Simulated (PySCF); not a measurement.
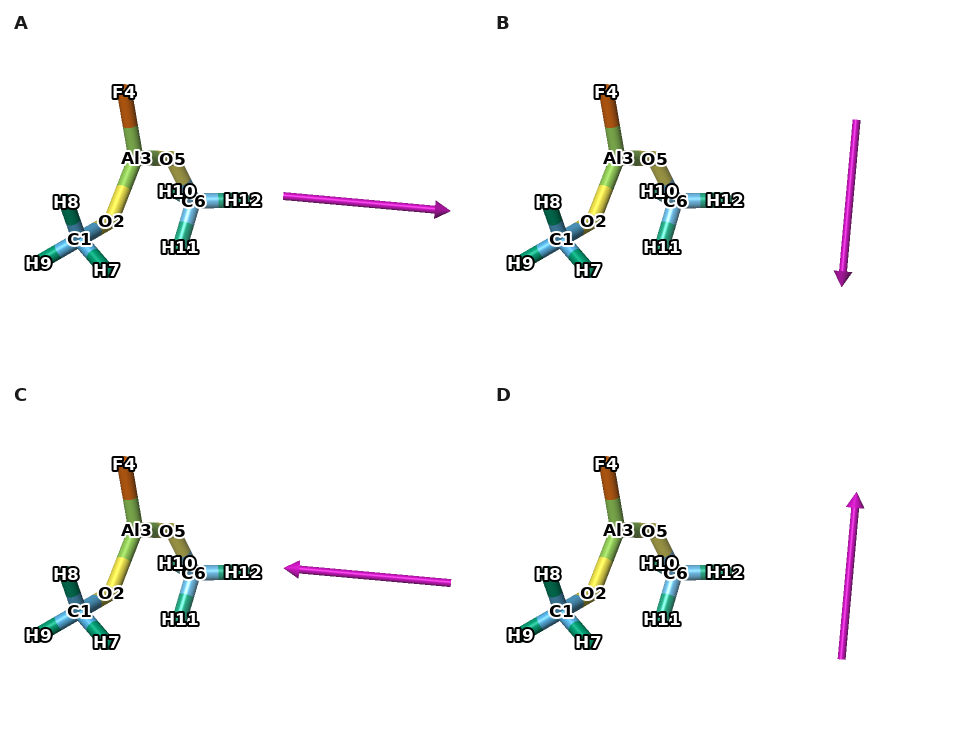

The same molecule four times, each with an arrow. Computed geometry: PBE0-D3(BJ)/def2-SVP optimisation. No frequency run is at hand to confirm it as a minimum. Properties computed with LDA/pcJ-1, gas phase (PySCF 2.14.0).

Which arrow points along the dipole moment, from the negative to the positive end?

Answer. B. The dipole moment is 2.16 D; it points from the side of F4 to the side of H7, H9 (the outermost atoms at the two ends).

Run time: the LDA/pcJ-1 indirect spin-spin coupling run behind this (12 atoms in its input) took 19 s (wall time) on one thread of Arm Neoverse V1, with a peak memory of 0.71 GiB. The host was shared with other jobs, which can slow a run.
